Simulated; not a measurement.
# AgOsSe2 (NaFeO2 type): one cell, many starting occupations (series 2)

DFT+U has many self-consistent solutions. How far apart do the states of AgOsSe2 (NaFeO2 type) lie when only the starting occupations change? Cell and atoms stay fixed. The cell was built by placing the elements on the sites of a structure type; the runs don't test whether it is the stable form.

Method: DFT PBE+U (U_eff = 1 eV on Os d), plane waves, PAW, no spin–orbit coupling unless a run says so.

### Step 1. The system as given

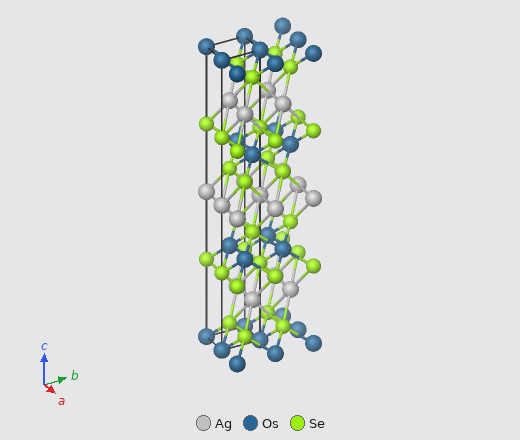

The starting structure, seen slightly off an axis (silver light grey, osmium blue, selenium green). 2×2×1 cells are drawn. Atoms on the faces are drawn again on the opposite ones. The cell drawn here is the conventional one.

Structure file:

```cif
data_structure
_symmetry_space_group_name_H-M 'P 1'
_symmetry_Int_Tables_number 1
_cell_length_a 7.3943
_cell_length_b 7.3943
_cell_length_c 7.3943
_cell_angle_alpha 30.436
_cell_angle_beta 30.436
_cell_angle_gamma 30.436
_cell_volume 91.96
loop_
_atom_site_label
_atom_site_type_symbol
_atom_site_fract_x
_atom_site_fract_y
_atom_site_fract_z
_atom_site_occupancy
Ag1 Ag 0.50000 0.50000 0.50000 1
Os1 Os 0.00000 0.00000 0.00000 1
Se1 Se 0.26670 0.26670 0.26670 1
Se2 Se 0.73330 0.73330 0.73330 1
```

Magnetic order typed: ferromagnetic.

The runs: from atoms, default search; random orbitals: single harmonics, second filling; random orbitals: single harmonics, first filling; random orbitals: fully mixed, one electron fewer.

An earlier series on this cell reached its lowest free state from «natural orbitals of the symmetric run, filled by rank», perhaps among other starts.

### Step 2. From atoms, default search

Input file input.yaml:

```yaml
crystal:
  lattice:
    - [1.94098114, 1.12062598, 7.04650221]
    - [-1.94098114, 1.12062598, 7.04650221]
    - [0.0, -2.24125197, 7.04650221]
  atoms:
    - { symbol: Ag, position: [0.5, 0.5, 0.5] }
    - { symbol: Os, position: [0.0, 0.0, 0.0], spin: 5.0 }
    - { symbol: Se, position: [0.2667, 0.2667, 0.2667] }
    - { symbol: Se, position: [0.7333, 0.7333, 0.7333] }
basis:
  ecutwfc: 420
  ecutrho_ratio: 4
kpoints:
  mp_grid: { grid: [6, 6, 6] }
hamiltonian:
  xc: pbe
  hubbard: { sites: [{ site: 1, l: d, u_eff: 1.0 }] }
scf:
  occupations: { method: gaussian, width: 0.05 }
output:
  forces: true
  stress: true
  eigenvalues: true
  populations: true
  hubbard: { sites: [{ site: 1, l: d }] }
  write_density: true
  write_potential: true
  elf: true
  volumetric_format: npy
magnetization:
  spin_polarized: true
```

The run is started by

```bash
dft run input.yaml --threads 2 --pin off --max-ram 3072MiB --backend cpu --events-out ev --progress --plain --runs-dir out
```

The program printed:

```text
Warning: where an SCF of this run starts from atoms to list the orders of its open shells, Os (site 1, from 0) starts with 4.00 μB on its 5d shell, in the place of the 5.00 μB that the deck gives it: its open shells can hold no more by Hund's first rule. To start from spheres of the given moment, type scf.initial_density.shell_occupations: []
Warning: RAYON_NUM_THREADS=2 ignored (pool sized by the plan → 2); use --threads N
basis.fft_grid_basis auto: the FFT boxes are laid along the combinations [[1, -1, 0], [0, 1, 0], [0, -1, 1]] of the cell's own vectors, 3.882, 7.394 and 3.882 Å long. The dense box has 27×50×27 points. Along the cell's own vectors, as sized, it would have 50×50×50, 3.43 times as many. Of the 12 symmetry operations that the crystal satisfies within crystal.symmetry.tolerance (time reversal apart; of a slab, those that keep its plane) the dense box along the cell's own vectors carries 12, and the one as laid loses 8 of those. basis.fft_grid_basis: typed keeps the cell's own vectors: state it where this run's energies or levels are differenced outside the engine with another run's, or held beside a run that keeps those vectors. Those combinations have planes normal to reciprocal vector 3, as the cell's own vectors have. Each planar average written beside output.write_density, output.write_potential has a row for each plane of the box: 27. The volumetric files lie along those combinations, not along the cell's own vectors: a cube or XSF file states them, and fields.json those of NumPy files.
Ag: projections on atomic orbitals take those of the free atom [Ar 3d10] 4s2 4p6 4d10 5s1, of charge +0.00 (hamiltonian.pseudopotentials.projection_atoms); the dataset's partial waves leave at most 1.2e-5 of an orbital's norm unspanned inside its sphere
Os: projections on atomic orbitals take those of the free atom [Kr 4d10 4f14] 5s2 5p6 5d6 6s2, of charge +0.00 (hamiltonian.pseudopotentials.projection_atoms); the dataset's partial waves leave at most 7.8e-5 of an orbital's norm unspanned inside its sphere
Se: projections on atomic orbitals take those of the free atom [Ar] 3d10 4s2 4p4, of charge +0.00 (hamiltonian.pseudopotentials.projection_atoms); the dataset's partial waves leave at most 2.3e-6 of an orbital's norm unspanned inside its sphere
Engine: dft, x86_64-unknown-linux-gnu
Pseudopotentials: kind: paw
Pseudopotential: Ag, paw, valence charge 19, recommended cutoff 420 eV (normal), Ag.paw
Pseudopotential: Os, paw, valence charge 16, recommended cutoff 420 eV (normal), Os.paw
Pseudopotential: Se, paw, valence charge 16, recommended cutoff 420 eV (normal), Se.paw
Functional definition: PBE
  parameter kappa = 0.804
  parameter beta = 0.06672455060314922
  exchange = pbe_x(kappa = kappa, mu = beta*pi^2/3)
  correlation = pbe_c(beta = beta)
Crystal: 4 atoms, lattice volume = 91.962 Å³
Basis set: ecut = 420 eV, 1811 PW (Γ), FFT grids on a1−a2, a2, −a2+a3, exchange–correlation on 54×100×54 points (8 copies of the dense FFT grid, shifted against one another)
Bands: 44, of which v1, the nominal top of the filled ones, is band 34 counted from 1 (33 counted from 0)
Symmetry: 12 space group operations
Space group: R-3m (ITA 166), of the structure as read, at distance tolerance 4.5e-5 Å
Magnetic group: BNS 166.97 (UNI 1327), of the structure as read, at distance tolerance 4.5e-5 Å
k-points: 32 of 216
Non-local potential: Ag, projectors of the file, l = 0: 3, l = 1: 2, l = 2: 2, l = 3: 1
Non-local potential: Os, projectors of the file, l = 0: 3, l = 1: 2, l = 2: 2, l = 3: 1
Non-local potential: Se, projectors of the file, l = 0: 2, l = 1: 2, l = 2: 3, l = 3: 1
PAW form: soft (Blöchl's): semilocal exchange-correlation on the pseudo side does not see the compensation charge
PAW one-centre angular grid: Ag, 590 points (default); XC on 64 Gauss nodes
PAW one-centre angular grid: Os, 590 points (default); XC on 64 Gauss nodes
PAW one-centre angular grid: Se, 590 points (default); XC on 64 Gauss nodes
Initial density: superposition of atomic densities (chi_scale 0.1, normalization cell, long waves kept (reshape's long-wave potential 0.24 eV rms))
Starting moments: Σ|m| = 5 μB on 1 of 4 sites
Initial wavefunctions: pseudopotential atomic-orbital guess
Functional: x = pbe(κ = 0.804, μ = 0.2195149727645171), c = pbe(β = 0.06672455060314922)
SCF iter   1: F=—  HF=-29909.731940 eV  |F-HF|=—  |Δ(HF+E_count)|=         —  Δρ=8.60e-2 (↑8.60e-2 ↓6.14e-2)  dr2=6.65e0  dr2_m=4.26e0  M=2.796 μB ∫|m|=3.030 μB  β_m=0.30  ethr=3.10e-3  ⟨swp⟩=6.1  Hψ=9912  notcnv=0  defer=2
preconditioner: auto → Kerker (q_TF=auto, 2.588 Å⁻¹)  [metal: Δε(μ)=0.005 eV  Ē_g=10.225 eV  σ=0.050 eV  W_gap=0.05  n_scr=28 (ndim 8)  ℏωp=21.6 eV  f_vac=0.025  D(μ)=4.01/eV (n_scr^D=36)]
spin=Collinear: Kerker preconditioning applied to the charge; magnetization (m = ρ↑ − ρ↓) channel mixes plain (no charge-response kernel on spin).
SCF iter   2: F=—  HF=-29909.797297 eV  |F-HF|=—  |Δ(HF+E_count)|=   6.54e-2  Δρ=6.03e-2 (↑6.03e-2 ↓5.17e-2)  dr2=1.85e0  dr2_m=2.52e0  M=2.481 μB ∫|m|=2.685 μB  β_m=0.30  ethr=3.10e-3  ⟨swp⟩=2.0  Hψ=3651  notcnv=0  defer=288
SCF iter   3: F=—  HF=-29910.022857 eV  |F-HF|=—  |Δ(HF+E_count)|=   2.26e-1  Δρ=4.61e-2 (↑4.23e-2 ↓4.61e-2)  dr2=3.64e-1  dr2_m=1.61e0  M=2.071 μB ∫|m|=2.309 μB  β_m=0.30  ethr=2.76e-3  ⟨swp⟩=2.0  Hψ=3194  notcnv=0  defer=285
SCF iter   4: F=—  HF=-29910.257182 eV  |F-HF|=—  |Δ(HF+E_count)|=   2.34e-1  Δρ=3.40e-2 (↑3.40e-2 ↓3.37e-2)  dr2=3.49e-2  dr2_m=9.60e-1  M=1.889 μB ∫|m|=2.152 μB  β_m=0.30  ethr=5.44e-4  ⟨swp⟩=2.2  Hψ=3938  notcnv=0  defer=286
SCF iter   5: F=—  HF=-29910.446342 eV  |F-HF|=—  |Δ(HF+E_count)|=   1.89e-1  Δρ=2.99e-2 (↑2.73e-2 ↓2.99e-2)  dr2=5.54e-2  dr2_m=6.81e-1  M=1.564 μB ∫|m|=1.877 μB  β_m=0.30  ethr=5.21e-5  ⟨swp⟩=2.2  Hψ=3833  notcnv=0  defer=286
SCF iter   6: F=—  HF=-29910.600064 eV  |F-HF|=—  |Δ(HF+E_count)|=   1.54e-1  Δρ=2.54e-2 (↑2.40e-2 ↓2.54e-2)  dr2=5.75e-2  dr2_m=5.05e-1  M=1.255 μB ∫|m|=1.615 μB  β_m=0.30  ethr=5.21e-5  ⟨swp⟩=1.8  Hψ=3523  notcnv=0  defer=286
SCF iter   7: F=—  HF=-29910.722457 eV  |F-HF|=—  |Δ(HF+E_count)|=   1.22e-1  Δρ=1.91e-2 (↑1.91e-2 ↓1.81e-2)  dr2=7.04e-3  dr2_m=2.88e-1  M=1.220 μB ∫|m|=1.513 μB  β_m=0.30  ethr=5.21e-5  ⟨swp⟩=2.3  Hψ=4261  notcnv=0  defer=295
SCF iter   8: F=—  HF=-29910.803909 eV  |F-HF|=—  |Δ(HF+E_count)|=   8.15e-2  Δρ=1.61e-2 (↑1.61e-2 ↓1.28e-2)  dr2=3.49e-2  dr2_m=1.74e-1  M=1.165 μB ∫|m|=1.414 μB  β_m=0.30  ethr=1.05e-5  ⟨swp⟩=2.2  Hψ=4360  notcnv=0  defer=295
SCF iter   9: F=—  HF=-29910.859269 eV  |F-HF|=—  |Δ(HF+E_count)|=   5.54e-2  Δρ=1.47e-2 (↑1.13e-2 ↓1.47e-2)  dr2=6.46e-2  dr2_m=1.40e-1  M=1.042 μB ∫|m|=1.231 μB  β_m=0.30  ethr=1.05e-5  ⟨swp⟩=2.0  Hψ=4453  notcnv=0  defer=295
Mixer restart at iter 9: flushing history
spin-set hold released at iteration 9 (site moments contracting): the magnetisation degrees of freedom join the quasi-Newton model from the next iteration; the mixer history was flushed
[... 11 lines left out ...]
SCF 1 converged in 19 iterations: F = -29910.969916 eV  dr2 = 9.96e-9
Symmetry: 4 space group operations
k-points: 68 of 216
Initial density: read from a saved state, or passed on in memory by an earlier SCF of this step, an earlier step, the calling program or the single point that the run made first
Starting moments: Σ|m| = 5 μB on 1 of 4 sites; this step starts from the density that it was given
[... 1 line left out ...]
preconditioner: auto → Resta (q_TF=auto, 2.588 Å⁻¹)  ε∞=5.8  [insulator: Δε(μ)=0.108 eV  Ē_g=9.838 eV  σ=0.050 eV  W_gap=0.80  n_scr=28 (ndim 8)  ℏωp=21.6 eV  f_vac=0.031  D(μ)=0.50/eV (n_scr^D=2)  ε∞_Penn≈5.8]
spin=Collinear: Resta preconditioning applied to the charge; magnetization (m = ρ↑ − ρ↓) channel mixes plain (no charge-response kernel on spin).
[... 1 line left out ...]
preconditioner: auto → Kerker (q_TF=auto, 2.588 Å⁻¹)  [metal: Δε(μ)=0.006 eV  Ē_g=9.839 eV  σ=0.050 eV  W_gap=0.07  n_scr=28 (ndim 8)  ℏωp=21.6 eV  f_vac=0.032  D(μ)=2.80/eV (n_scr^D=22)]
spin=Collinear: Kerker preconditioning applied to the charge; magnetization (m = ρ↑ − ρ↓) channel mixes plain (no charge-response kernel on spin).
[... 6 lines left out ...]
SCF 2 converged in 8 iterations: F = -29910.984108 eV  dr2 = 6.59e-10
[... 2 lines left out ...]
eigensolver tolerance schedule: the retry pair's looser diagonalisation over-reported the residual by 70994.70 of it (diagonalisation noise at an unbounded share of the residual, at the tolerance the schedule requests for it); recorded, not acted on — ethr = c·dr2/N_el stays at c = 1.0e-1
preconditioner: auto → Kerker (q_TF=auto, 2.588 Å⁻¹)  [metal: Δε(μ)=0.007 eV  Ē_g=9.830 eV  σ=0.050 eV  W_gap=0.08  n_scr=28 (ndim 8)  ℏωp=21.6 eV  f_vac=0.031  D(μ)=1.71/eV (n_scr^D=4)]
spin=Collinear: Kerker preconditioning applied to the charge; magnetization (m = ρ↑ − ρ↓) channel mixes plain (no charge-response kernel on spin).
[... 1 line left out ...]
SCF 3 converged in 2 iterations: F = -29910.984108 eV  dr2 = 3.37e-10
Symmetry: 1 space group operations
k-points: 112 of 216 (time reversal used)
[... 1 line left out ...]
preconditioner: auto → Kerker (q_TF=auto, 2.588 Å⁻¹)  [metal: Δε(μ)=0.025 eV  Ē_g=10.203 eV  σ=0.050 eV  W_gap=0.27  n_scr=28 (ndim 8)  ℏωp=21.6 eV  f_vac=0.025  D(μ)=3.57/eV (n_scr^D=28)]
spin=Collinear: Kerker preconditioning applied to the charge; magnetization (m = ρ↑ − ρ↓) channel mixes plain (no charge-response kernel on spin).
[... 12 lines left out ...]
SCF iter  13: F=—  HF=-29910.984107 eV  |F-HF|=—  |Δ(HF+E_count)|=   2.35e-6  Δρ=1.79e-5 (↑1.10e-5 ↓1.79e-5)  dr2=1.95e-6  dr2_m=4.35e-8  M=1.000 μB ∫|m|=1.030 μB  β_m=0.96  ethr=1.16e-8  ⟨swp⟩=2.0  Hψ=16082  notcnv=0  defer=1013
SCF iter  14: F=—  HF=-29910.984108 eV  |F-HF|=—  |Δ(HF+E_count)|=   3.17e-7  Δρ=5.44e-6 (↑4.74e-6 ↓5.44e-6)  dr2=2.53e-7  dr2_m=4.52e-9  M=1.000 μB ∫|m|=1.030 μB  β_m=0.98  ethr=2.92e-9  ⟨swp⟩=2.0  Hψ=14518  notcnv=0  defer=1013
iter 15 did not close the SCF: its close was put off for a magnetic moment that had not settled (scf_convergence_deferred on its scf_iter line)
SCF iter  15: F=-29910.984108 eV  HF=-29910.984108 eV  |F-HF|=2.23e-9  |Δ(HF+E_count)|=   5.87e-8  Δρ=2.04e-6 (↑1.71e-6 ↓2.04e-6)  dr2=1.35e-8  dr2_m=1.37e-9  M=1.000 μB ∫|m|=1.030 μB  β_m=0.99  ethr=1.49e-10  ⟨swp⟩=12.7  Hψ=63845  notcnv=0
SCF iter  16: F=-29910.984108 eV  HF=-29910.984108 eV  |F-HF|=1.03e-9  |Δ(HF+E_count)|=   9.08e-9  Δρ=1.01e-6 (↑4.99e-7 ↓1.01e-6)  dr2=1.50e-9  dr2_m=1.97e-10  M=1.000 μB ∫|m|=1.030 μB  ethr=2.01e-11  ⟨swp⟩=4.7  Hψ=50245  notcnv=0
SCF 4 converged in 16 iterations: F = -29910.984108 eV  dr2 = 1.50e-9
an SCF from ferromagnetic starting moments (0.00, 5.00, 0.00, 0.00 Bohr magnetons, atom by atom) closed no lower than the state that the run had reached (+0.00 meV in free energy), which stands; the SCF set out from the atoms and, under a Hubbard term, can stand on another filling of the shells than the run's state, so that by this SCF it is not known whether that order lies lower
Symmetry: 2 space group operations
k-points: 112 of 216
iter 1 solved again at ethr=2.84e-12 eV; its pass at ethr=1.49e-6 eV (dr2=1.90e-9 eV) is discarded
SCF iter   1: F=—  HF=-29910.984108 eV  |F-HF|=—  |Δ(HF+E_count)|=         —  Δρ=4.72e-7 (↑3.35e-7 ↓4.72e-7)  dr2=3.36e-10  dr2_m=7.52e-11  M=1.000 μB ∫|m|=1.030 μB  ethr=2.84e-12  ⟨swp⟩=1.1  Hψ=94193  notcnv=0
spin=Collinear: Kerker preconditioning applied to the charge; magnetization (m = ρ↑ − ρ↓) channel mixes plain (no charge-response kernel on spin).
SCF iter   2: F=—  HF=-29910.985961 eV  |F-HF|=—  |Δ(HF+E_count)|=   1.85e-3  Δρ=2.73e-3 (↑1.88e-3 ↓2.73e-3)  dr2=3.73e-2  dr2_m=3.86e-4  M=1.000 μB ∫|m|=1.027 μB  ethr=1.49e-6  ⟨swp⟩=1.0  Hψ=41138  notcnv=0
SCF iter   3: F=—  HF=-29910.982248 eV  |F-HF|=—  |Δ(HF+E_count)|=   3.71e-3  Δρ=4.38e-4 (↑3.50e-4 ↓4.38e-4)  dr2=8.59e-4  dr2_m=2.66e-5  M=1.000 μB ∫|m|=1.029 μB  ethr=1.49e-6  ⟨swp⟩=1.0  Hψ=29094  notcnv=0
SCF iter   4: F=—  HF=-29910.984089 eV  |F-HF|=—  |Δ(HF+E_count)|=   1.84e-3  Δρ=4.46e-5 (↑3.27e-5 ↓4.46e-5)  dr2=8.33e-7  dr2_m=1.00e-6  M=1.000 μB ∫|m|=1.030 μB  ethr=1.39e-6  ⟨swp⟩=1.0  Hψ=21702  notcnv=0
an SCF along what the orbitals of the run's state read of its open shells (or to have them read: on a GPU, or by another smearing), with 10 of the crystal's symmetry operations given up (112 k-points in place of 32), reached no lower state that the run goes on to. This is no proof of a minimum
SCF converged after 2 iterations
Magnetization: 1.0000 μB (34.0000 up, 33.0000 down)
Absolute magnetization: 1.0273 μB (∫|ρ↑−ρ↓|, with the PAW one-centre terms)
Spin contamination: 0.0114 ħ² per cell (⟨S²⟩ above its minimum at these occupations)
Per-site moments (μB) at R_I (Å): [(0.001748882087748943, 1.2710742545961193), (0.7501240115665009, 1.0919454295626496), (0.03523388772749463, 1.0919454295626496), (0.035233887727494625, 1.0919454295626496)]
Free energy (F): -29910.984108 eV
Harris-Foulkes:  -29910.984108 eV  (|F-HF|=1.46e-10)
Internal energy: -29910.981975 eV  (E = F + TS)
E sigma→0 (E₀):  -29910.983041 eV
Entropy (-TS):   -0.002133 eV (-0.533 meV/atom)
Fermi energy:    10.925382 eV
--- Per-component energies (eV) ---
  E_band       = -1311.052216
  E_kinetic    = 1322.437015
  E_local      = -8826.540505  (includes V_loc(G=0)·N_el)
  E_nonlocal   = -1108.274501
  E_hartree    = 4101.123694
  E_xc         = -653.895238
  E_vxc        = -707.023582  (∫ρ·V_xc dr)
  E_hubbard    = 0.799976  (on-site DFT+U / exact-exchange correction)
  E_vhub       = -1.856017  (the Hubbard potential's part of the band-sum identity)
  E_paw        = -16741.684754  (= ΣΔE_a)
  E_vpaw       = -192.041493  (= ΣTr[D̂ρ^β])
  E_aug_tail   = -0.000979  (compensation charges beyond the density's cutoff)
  E_ewald      = -8004.946683
  E_smearing   = -0.002133  (= −TS)
  E_closure    = -0.000000  (closes the sum)
  Σ components = -29910.984108   (vs F -29910.984108, Δ=0.00e0)
--- Forces (eV/Å), atoms counted from 1 ---
  atom   1  Ag     0.00000000     0.00000000     0.00000000
  atom   2  Os     0.00000000     0.00000000     0.00000000
  atom   3  Se     0.01583993     0.00914519     0.84784830
  atom   4  Se    -0.01583993    -0.00914519    -0.84784830
  max |Σ_I F_I| component: 0.00e0 eV/Å
--- Stress (GPa, compression-positive) ---
      -10.079540       0.717700      -0.270303
        0.717700     -10.908269      -0.156060
       -0.270303      -0.156059      -7.742138
  P = ⅓ Tr σ = -9.5766 GPa (-95.766 kbar)
--- Band table (eV; the first three rows and the last of 136) ---
  k-point 0 ↑: bands = ["-80.1618", "-74.6870", "-43.6915", "-43.6758", "-43.6734", "-37.0139", "-37.0116", "-37.0079", "-37.0074", "-37.0065", "-37.0047", "-37.0015", "-37.0012", "-36.9996", "-36.9989", "-34.3331", "-34.2835", "-33.9042", "-3.0920", "-1.8840", "4.9764", "6.5543", "6.5612", "7.2037", "7.3719", "7.3850", "7.5289", "7.5329", "8.9952", "9.3415", "9.3950", "9.7244", "9.9940", "10.0138", "11.5040", "13.6591", "13.6825", "14.9821", "17.7983", "17.8100", "17.8872", "19.6822", "21.2379", "21.7888"]
[... 3 lines left out ...]
Occupation matrices written to <dir>
--- Löwdin populations: 4 sites ---
  site symbol       q [e]    m [muB]
     0     Ag     18.5433    -0.0037
     1     Os     15.5883     0.8956
     2     Se     16.3316     0.0531
     3     Se     16.3316     0.0531
  spilling = 0.003062 (of n_electrons = 67.000000)
--- Occupation matrices: 1 shell (run DFT+U table (all-electron-ortho-atomic); ε = 1.16e-3) ---
  Os1 d_5D: site group D3d (-3m)
  Os1 d_5D up     Tr n = 3.8937  λ = 0.498 0.512 0.956 0.960 0.968  [xz 0.52 (Eg 1.00) Eg(1.00) | yz 0.52 (Eg 1.00) Eg(1.00) | x2-y2 0.52 (T2g 1.00) Eg(1.00) | z2 0.90 (T2g 1.00) A1g(0.90) | xy 0.47 (T2g 1.00) Eg(0.90)]
  Os1 d_5D dn     Tr n = 3.0182  λ = 0.362 0.480 0.486 0.800 0.890  [xy 0.71 (T2g 0.76) Eg(0.95) | xz 0.74 (Eg 0.76) Eg(1.00) | yz 0.53 (Eg 1.00) Eg(1.00) | z2 0.95 (T2g 1.00) A1g(0.95) | x2-y2 0.53 (T2g 1.00) Eg(1.00)]
  Tr n, λ and their labels are of the run-group-symmetrised matrices; stabiliser: 4 of 24 elements of G0×{1,Θ} (closed), max defect 1.5e-15 at τ = 2.5e-4
```

It took 5.7 min on 2 threads of Intel Xeon Platinum 8259CL at 2.50GHz (Skylake/Cascade Lake), shared host; peak memory 2.4 GiB.

End state: no gap, pressure -9.6 GPa, moments in spheres Os 0.75 μB, largest force component 0.85 eV/Å, 4 symmetry operations imposed.

How the shells are filled (orbitals counted by the eigenvalues of the occupation matrices):

| shell | channel | electrons | over 0.8 | 0.2 to 0.8 | under 0.2 |
| --- | --- | --- | --- | --- | --- |
| Os 5d (atom 2) | up | 3.89 | 3 | 2 | 0 |
| Os 5d (atom 2) | down | 3.02 | 2 | 3 | 0 |

The maps below are laid out on this run's own conventional cell (a, b, c = 3.882, 3.882, 21.140 Å).

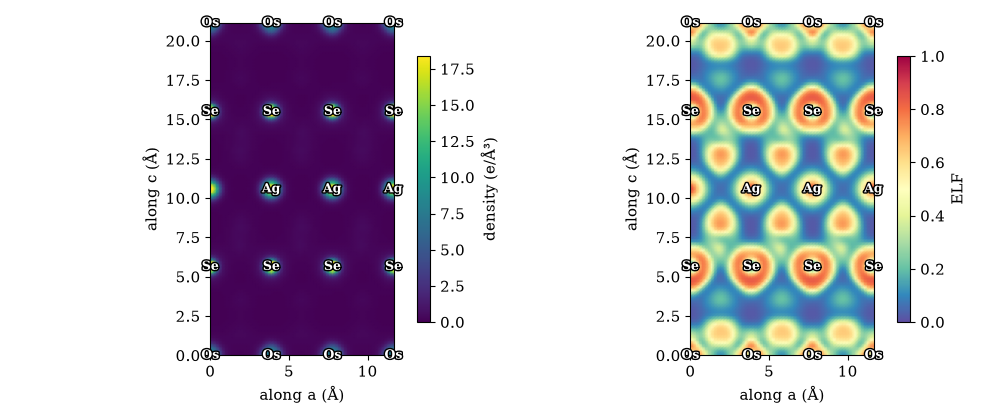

Density (left) and ELF (right) in a lattice plane of the grid's cell (edges 3.88 and 21.14 Å, at 0.000 of the third edge), which holds Ag and Os and Se. Only atoms in the plane are labelled; the density scale stops at 18.39 e/Å³. Both are smooth fields of the valence electrons: close to the nuclei they are not physical.

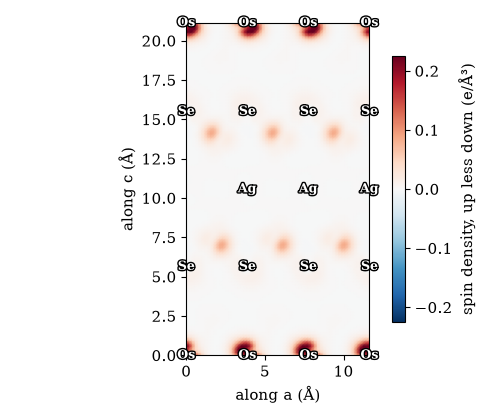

Spin density in a lattice plane of the grid's cell (edges 3.88 and 21.14 Å, at 0.000 of the third edge), which holds Ag and Os and Se.

The highest ELF values outside the cores: 0.83 beside Se, off the lines to its neighbours, 0.9 Å from Se; 0.81 in the shell around Se, 0.8 Å from Se; 0.81 on the Se–Os line, 0.9 Å from Se.

[end of part 1 of 2]
